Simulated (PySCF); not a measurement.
# GeSiNH2OF3: geometry relaxation

GeSiNH2OF3, multiplicity 3, SMILES [NH2][Ge][O][Si](F)(F)F, computed with PBE0-D3(BJ)/def2-SVP geometry optimisation, gas phase (PySCF 2.14.0).

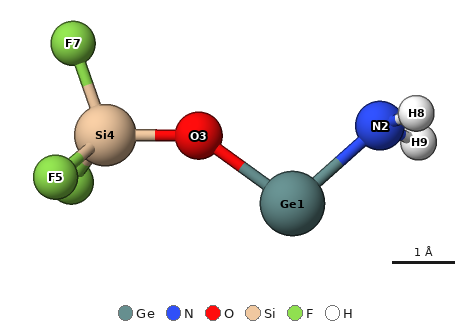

**Figure 1.** The structure as given in the input (ball-and-stick view, seen on its broad side; atoms are numbered from 1 in the order of the input). Sticks mark near contacts.

**The input**
```
{"job": {"xc": "PBE0", "basis": "def2-SVP", "d3": "d3bj", "grid": 2, "kind": "geom", "shake": 0.01}, "charge": 0, "multiplicity": 3}
Ge     1.099436    -0.731476     0.847613
N      2.547635     0.106914    -0.095267
O     -0.392590     0.089433    -0.006766
Si    -1.908818     0.086392    -0.122990
F     -2.694158     0.190424     1.258321
F     -2.532117    -1.218304    -0.792138
F     -2.383420     1.306836    -1.006911
H      3.170686     0.689048     0.486456
H      3.137593    -0.542414    -0.576867
```

The first line tells a small driver script what to run in PySCF; the rest is the geometry in Å.

Run on 1 CPU thread, shared host.

Command:
```bash
OMP_NUM_THREADS=1 python <driver script> task.json out
```

**What the program printed**
```
step   0  E = -2795.88571581  max force = 0.095399
step   1  E = -2795.89474367  max force = 0.033381
step   2  E = -2795.89706151  max force = 0.014618
step   3  E = -2795.89747798  max force = 0.004937
step   4  E = -2795.89754720  max force = 0.001491
step   5  E = -2795.89760435  max force = 0.002224
step   6  E = -2795.89768396  max force = 0.005583
step   7  E = -2795.89772812  max force = 0.003767
step   8  E = -2795.89776476  max force = 0.000690
step   9  E = -2795.89776924  max force = 0.001445
step  10  E = -2795.89776216  max force = 0.003187
step  11  E = -2795.89776588  max force = 0.002564
step  12  E = -2795.89779197  max force = 0.000841
step  13  E = -2795.89779412  max force = 0.001337
step  14  E = -2795.89779656  max force = 0.001286
step  15  E = -2795.89780123  max force = 0.000645
step  16  E = -2795.89780219  max force = 0.000260
optimisation converged
```

**Trajectory as extended XYZ (Å, eV, eV/Å), 17 frames, from step=0 to step=16**
```
9
Properties=species:S:1:pos:R:3:forces:R:3 step=0 energy=-76079.92548
Ge    1.0994   -0.7315    0.8476   -0.7526   1.0471  -1.0550
N     2.5476    0.1069   -0.0953   -0.4060   0.5892   0.9874
O    -0.3926    0.0894   -0.0068    4.9056  -0.8007   1.1221
Si   -1.9088    0.0864   -0.1230   -3.6219  -0.2928  -0.1660
F    -2.6942    0.1904    1.2583   -0.0655   0.1285   0.5595
F    -2.5321   -1.2183   -0.7921    0.0151  -0.4489  -0.2896
F    -2.3834    1.3068   -1.0069   -0.2450   0.7010  -0.4795
H     3.1707    0.6891    0.4865   -0.3587  -0.1695  -0.0989
H     3.1376   -0.5424   -0.5769    0.5289  -0.7539  -0.5801
9
Properties=species:S:1:pos:R:3:forces:R:3 step=1 energy=-76080.17114
Ge    1.0414   -0.5972    0.7018    1.7165  -0.6954   0.7251
N     2.5946    0.1060   -0.0851   -0.0316  -0.1329  -0.0153
O    -0.3797    0.0885   -0.0142   -0.6186   0.7364  -0.7010
Si   -1.9579    0.0892   -0.1293   -0.9699  -0.0674  -0.0407
F    -2.6587    0.2056    1.3053    0.0326   0.0044  -0.1130
F    -2.5084   -1.2525   -0.8068    0.0119   0.1083   0.0543
F    -2.4471    1.3224   -1.0152   -0.0095  -0.0301   0.0195
H     3.1825    0.6177    0.5729   -0.0219   0.0407   0.0503
H     3.1773   -0.6028   -0.5379   -0.1095   0.0361   0.0208
9
Properties=species:S:1:pos:R:3:forces:R:3 step=2 energy=-76080.23421
Ge    1.1096   -0.6233    0.7148   -0.5414   0.1930  -0.2096
N     2.6386    0.0997   -0.0779    0.0151  -0.0236   0.0317
O    -0.4049    0.0945   -0.0288    0.7517  -0.1256   0.1521
Si   -1.9976    0.0950   -0.1339   -0.0837  -0.1042   0.0874
F    -2.6905    0.2209    1.3012   -0.0429   0.0160   0.0035
F    -2.5586   -1.2453   -0.8000   -0.0388  -0.0001  -0.0064
F    -2.4946    1.3234   -1.0211   -0.0166   0.0238  -0.0243
H     3.2251    0.6121    0.5824   -0.0194   0.0237  -0.0070
H     3.2167   -0.6001   -0.5453   -0.0240  -0.0030  -0.0274
9
Properties=species:S:1:pos:R:3:forces:R:3 step=3 energy=-76080.24555
Ge    1.0956   -0.6293    0.7066   -0.1280   0.0213  -0.0298
N     2.6268    0.0977   -0.0754    0.0051  -0.0149   0.0246
O    -0.3900    0.0927   -0.0329    0.2539   0.0171  -0.0070
Si   -1.9854    0.0949   -0.1308   -0.1290  -0.0493   0.0418
F    -2.6787    0.2312    1.3035    0.0058   0.0026  -0.0074
F    -2.5572   -1.2440   -0.7911    0.0038   0.0034   0.0127
F    -2.4819    1.3211   -1.0224    0.0060   0.0121  -0.0119
H     3.2115    0.6085    0.5877   -0.0080  -0.0010  -0.0189
H     3.2031   -0.5959   -0.5540   -0.0096   0.0088  -0.0041
9
Properties=species:S:1:pos:R:3:forces:R:3 step=4 energy=-76080.24743
Ge    1.0863   -0.6386    0.6936    0.0309  -0.0452   0.0384
N     2.6225    0.0936   -0.0711   -0.0096  -0.0096   0.0123
O    -0.3830    0.0962   -0.0460    0.0199   0.0767  -0.0734
Si   -1.9816    0.0989   -0.1299   -0.0705  -0.0240   0.0261
F    -2.6622    0.2449    1.3093    0.0072   0.0034  -0.0082
F    -2.5596   -1.2441   -0.7757    0.0078   0.0046   0.0127
F    -2.4826    1.3205   -1.0257    0.0091  -0.0050   0.0000
H     3.2058    0.5974    0.5979    0.0041  -0.0020  -0.0080
H     3.1982   -0.5921   -0.5609    0.0011   0.0011   0.0003
9
Properties=species:S:1:pos:R:3:forces:R:3 step=5 energy=-76080.24898
Ge    1.0761   -0.6522    0.6719    0.0917  -0.0716   0.0640
N     2.6219    0.0858   -0.0637   -0.0130  -0.0019   0.0029
O    -0.3776    0.1053   -0.0703   -0.1144   0.0979  -0.0943
Si   -1.9800    0.1071   -0.1298    0.0080  -0.0070   0.0151
F    -2.6390    0.2672    1.3173    0.0005   0.0045  -0.0034
F    -2.5660   -1.2431   -0.7521    0.0056   0.0006   0.0079
F    -2.4921    1.3199   -1.0313    0.0062  -0.0119   0.0039
H     3.2029    0.5762    0.6166    0.0085  -0.0040   0.0001
H     3.1977   -0.5893   -0.5673    0.0068  -0.0066   0.0038
9
Properties=species:S:1:pos:R:3:forces:R:3 step=6 energy=-76080.25115
Ge    1.0441   -0.6850    0.6070    0.1396  -0.0909   0.0777
N     2.6237    0.0562   -0.0392   -0.0068   0.0164  -0.0183
O    -0.3663    0.1423   -0.1479   -0.2871   0.1012  -0.0757
Si   -1.9756    0.1359   -0.1334    0.1565   0.0249  -0.0225
F    -2.5718    0.3322    1.3354   -0.0173   0.0105   0.0258
F    -2.5769   -1.2360   -0.6872   -0.0092  -0.0155  -0.0203
F    -2.5299    1.3205   -1.0470   -0.0025  -0.0198   0.0056
H     3.1958    0.5045    0.6759    0.0130  -0.0058   0.0182
H     3.2008   -0.5938   -0.5723    0.0139  -0.0212   0.0095
9
Properties=species:S:1:pos:R:3:forces:R:3 step=7 energy=-76080.25235
Ge    1.0364   -0.6830    0.5992    0.0769  -0.0520   0.0448
N     2.6280    0.0448   -0.0326   -0.0022   0.0121  -0.0182
O    -0.3668    0.1608   -0.1632   -0.1937   0.0607  -0.0293
Si   -1.9758    0.1454   -0.1372    0.1291   0.0146  -0.0254
F    -2.5652    0.3409    1.3349   -0.0086   0.0074   0.0129
F    -2.5721   -1.2311   -0.6857   -0.0101  -0.0115  -0.0126
F    -2.5433    1.3238   -1.0502   -0.0049  -0.0086   0.0025
H     3.1994    0.4855    0.6881    0.0058  -0.0054   0.0170
H     3.2033   -0.6102   -0.5619    0.0079  -0.0173   0.0083
9
Properties=species:S:1:pos:R:3:forces:R:3 step=8 energy=-76080.25335
Ge    1.0234   -0.6688    0.6026   -0.0355   0.0151  -0.0107
N     2.6357    0.0212   -0.0207    0.0097  -0.0022  -0.0082
O    -0.3682    0.1972   -0.1765    0.0243  -0.0095   0.0336
Si   -1.9750    0.1631   -0.1496    0.0129  -0.0124  -0.0146
F    -2.5663    0.3458    1.3243    0.0020   0.0029  -0.0073
F    -2.5565   -1.2184   -0.7038   -0.0030   0.0068   0.0028
F    -2.5606    1.3365   -1.0572   -0.0011   0.0071  -0.0056
H     3.2079    0.4552    0.7040   -0.0060  -0.0040   0.0057
H     3.2036   -0.6551   -0.5318   -0.0034  -0.0038   0.0042
9
Properties=species:S:1:pos:R:3:forces:R:3 step=9 energy=-76080.25347
Ge    1.0159   -0.6610    0.6127   -0.0476   0.0268  -0.0207
N     2.6370    0.0063   -0.0134    0.0062  -0.0069  -0.0019
O    -0.3669    0.2139   -0.1757    0.0743  -0.0229   0.0415
Si   -1.9730    0.1733   -0.1580   -0.0304  -0.0141  -0.0105
F    -2.5725    0.3480    1.3137    0.0045   0.0036  -0.0101
F    -2.5471   -1.2084   -0.7200   -0.0006   0.0088   0.0047
F    -2.5598    1.3475   -1.0637    0.0030   0.0084  -0.0072
H     3.2112    0.4395    0.7103   -0.0052  -0.0030   0.0017
H     3.1990   -0.6824   -0.5147   -0.0041  -0.0008   0.0024
9
Properties=species:S:1:pos:R:3:forces:R:3 step=10 energy=-76080.25328
Ge    0.9869   -0.6342    0.6644   -0.0488   0.0470  -0.0386
N     2.6362   -0.0565    0.0186   -0.0066  -0.0165   0.0192
O    -0.3589    0.2701   -0.1587    0.1639  -0.0482   0.0490
Si   -1.9625    0.2144   -0.1932   -0.1368  -0.0080  -0.0004
F    -2.6057    0.3615    1.2633    0.0111   0.0083  -0.0093
F    -2.5105   -1.1629   -0.7911    0.0041   0.0052   0.0056
F    -2.5353    1.3972   -1.0969    0.0147   0.0083  -0.0114
H     3.2223    0.3769    0.7330    0.0013  -0.0015  -0.0118
H     3.1713   -0.7896   -0.4481   -0.0028   0.0055  -0.0022
9
Properties=species:S:1:pos:R:3:forces:R:3 step=11 energy=-76080.25338
Ge    0.9723   -0.6259    0.6972   -0.0219   0.0381  -0.0339
N     2.6322   -0.0928    0.0384   -0.0135  -0.0164   0.0253
O    -0.3535    0.2900   -0.1419    0.1318  -0.0432   0.0333
Si   -1.9562    0.2375   -0.2130   -0.1303   0.0055   0.0019
F    -2.6280    0.3778    1.2313    0.0085   0.0079  -0.0047
F    -2.4964   -1.1341   -0.8306    0.0061   0.0031   0.0048
F    -2.5054    1.4285   -1.1206    0.0162   0.0021  -0.0088
H     3.2269    0.3407    0.7456    0.0049  -0.0011  -0.0150
H     3.1520   -0.8450   -0.4150   -0.0018   0.0039  -0.0028
9
Properties=species:S:1:pos:R:3:forces:R:3 step=12 energy=-76080.25409
Ge    0.9723   -0.6342    0.7060    0.0117   0.0103  -0.0109
N     2.6292   -0.0996    0.0420   -0.0131  -0.0090   0.0171
O    -0.3523    0.2781   -0.1312    0.0252  -0.0188   0.0045
Si   -1.9564    0.2415   -0.2147   -0.0432   0.0160   0.0018
F    -2.6366    0.3909    1.2244    0.0037   0.0063  -0.0066
F    -2.5053   -1.1249   -0.8359    0.0038   0.0025   0.0062
F    -2.4824    1.4382   -1.1285    0.0084  -0.0040  -0.0014
H     3.2268    0.3362    0.7450    0.0046  -0.0010  -0.0089
H     3.1486   -0.8493   -0.4157   -0.0011  -0.0023  -0.0017
9
Properties=species:S:1:pos:R:3:forces:R:3 step=13 energy=-76080.25415
Ge    0.9583   -0.6455    0.7251    0.0304  -0.0103   0.0073
N     2.6232   -0.1390    0.0621   -0.0020  -0.0020   0.0053
O    -0.3464    0.2826   -0.1208   -0.0688  -0.0017  -0.0178
Si   -1.9507    0.2688   -0.2295    0.0412   0.0233   0.0028
F    -2.6494    0.4323    1.1987   -0.0032   0.0052   0.0003
F    -2.5097   -1.0907   -0.8559    0.0003  -0.0019   0.0028
F    -2.4409    1.4719   -1.1547   -0.0018  -0.0057   0.0043
H     3.2277    0.2922    0.7618    0.0040  -0.0014  -0.0050
H     3.1319   -0.8960   -0.3953   -0.0002  -0.0055  -0.0001
9
Properties=species:S:1:pos:R:3:forces:R:3 step=14 energy=-76080.25421
Ge    0.9548   -0.6534    0.7288    0.0222  -0.0088   0.0077
N     2.6222   -0.1556    0.0661    0.0009   0.0002  -0.0012
O    -0.3455    0.2804   -0.1174   -0.0661   0.0011  -0.0174
Si   -1.9495    0.2810   -0.2321    0.0526   0.0148   0.0048
F    -2.6524    0.4532    1.1929   -0.0036   0.0043   0.0026
F    -2.5174   -1.0748   -0.8585   -0.0012  -0.0026   0.0019
F    -2.4249    1.4867   -1.1613   -0.0049  -0.0021   0.0039
H     3.2293    0.2742    0.7643    0.0013  -0.0014  -0.0022
H     3.1273   -0.9148   -0.3914   -0.0011  -0.0056  -0.0002
9
Properties=species:S:1:pos:R:3:forces:R:3 step=15 energy=-76080.25434
Ge    0.9560   -0.6615    0.7232    0.0003  -0.0007   0.0043
N     2.6233   -0.1634    0.0615    0.0036   0.0016  -0.0072
O    -0.3465    0.2748   -0.1186   -0.0264  -0.0008  -0.0070
Si   -1.9501    0.2876   -0.2277    0.0332   0.0013   0.0049
F    -2.6484    0.4681    1.1985   -0.0007   0.0030   0.0028
F    -2.5287   -1.0660   -0.8492   -0.0028  -0.0016   0.0018
F    -2.4208    1.4942   -1.1580   -0.0041   0.0028   0.0009
H     3.2315    0.2651    0.7595   -0.0013  -0.0011   0.0005
H     3.1275   -0.9221   -0.3978   -0.0017  -0.0045  -0.0009
9
Properties=species:S:1:pos:R:3:forces:R:3 step=16 energy=-76080.25437
Ge    0.9558   -0.6684    0.7148   -0.0134   0.0040   0.0031
N     2.6241   -0.1732    0.0544    0.0056   0.0023  -0.0096
O    -0.3465    0.2731   -0.1231    0.0127  -0.0022   0.0012
Si   -1.9499    0.2958   -0.2218    0.0012  -0.0072   0.0025
F    -2.6392    0.4838    1.2079    0.0014   0.0011   0.0028
F    -2.5393   -1.0566   -0.8360   -0.0027   0.0015   0.0015
F    -2.4207    1.5025   -1.1518   -0.0011   0.0044  -0.0017
H     3.2335    0.2524    0.7533   -0.0022  -0.0014   0.0008
H     3.1261   -0.9325   -0.4063   -0.0015  -0.0023  -0.0007
```

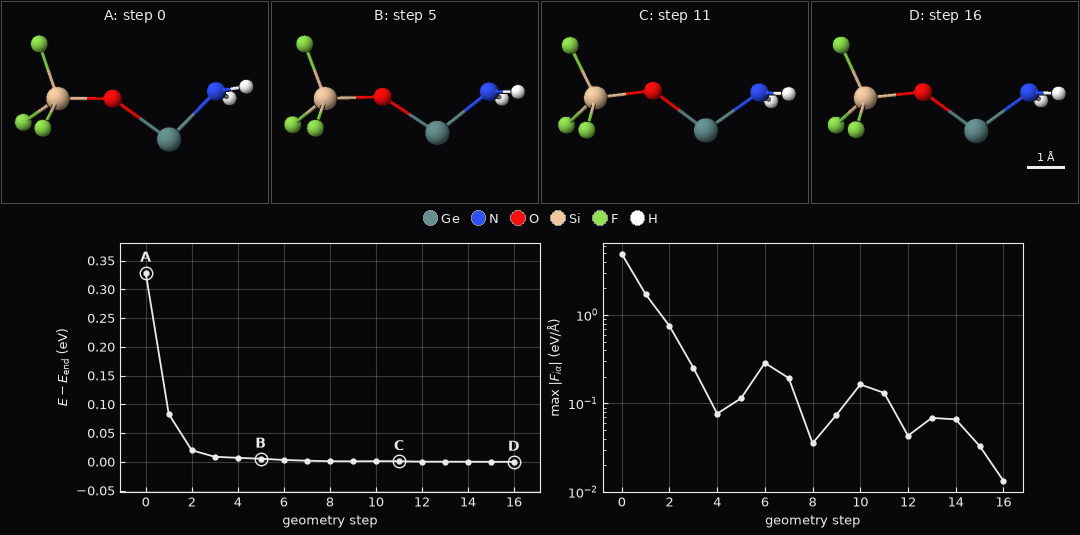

**Figure 2.** Frames of the relaxation (ball-and-stick view, seen at a tilt) above the curves, on which the letters mark them (steps are counted from 0).

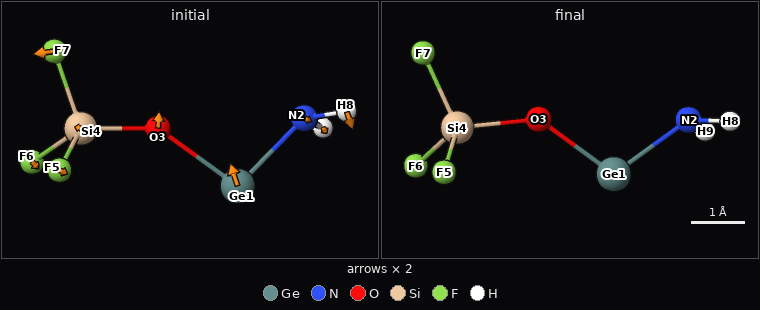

**Figure 3.** Before (left) and after (right) the relaxation, at one scale (ball-and-stick view, seen at a tilt). The orange arrows give the displacements, magnified 2 times. The energy falls by 0.329 eV in 16 geometry steps. Largest force component: 4.9 eV/Å at the start, 0.013 eV/Å at the end. The atom that moves furthest after the best rigid fit is Ge1 (0.25 Å). By element the largest moves are Ge 0.25 Å, F 0.22 Å, H 0.20 Å, O 0.18 Å, N 0.09 Å, Si 0.07 Å. Among the contacts that change: Ge1–O3 1.905 → 1.812 Å, O3–Si4 1.521 → 1.607 Å, Ge1–N2 1.921 → 1.861 Å, N2–H9 1.001 → 1.020 Å. Among the angles that change: N2–Ge1–O3 100.5° → 110.0°, Ge1–O3–Si4 144.5° → 138.8°, F5–Si4–F6 103.0° → 106.5°. (Atoms are counted from 1 in the order of the input.)

**Key numbers**

- outcome: converged
- total energy: −2795.897802 hartree
- ⟨S²⟩: 2.007
- dipole moment: 4.96 D
- point group: C1
- wall time: 5 min
- peak memory: 0.64 GiB

Hardware: one thread of Arm Neoverse V2. The machine was shared with other jobs.
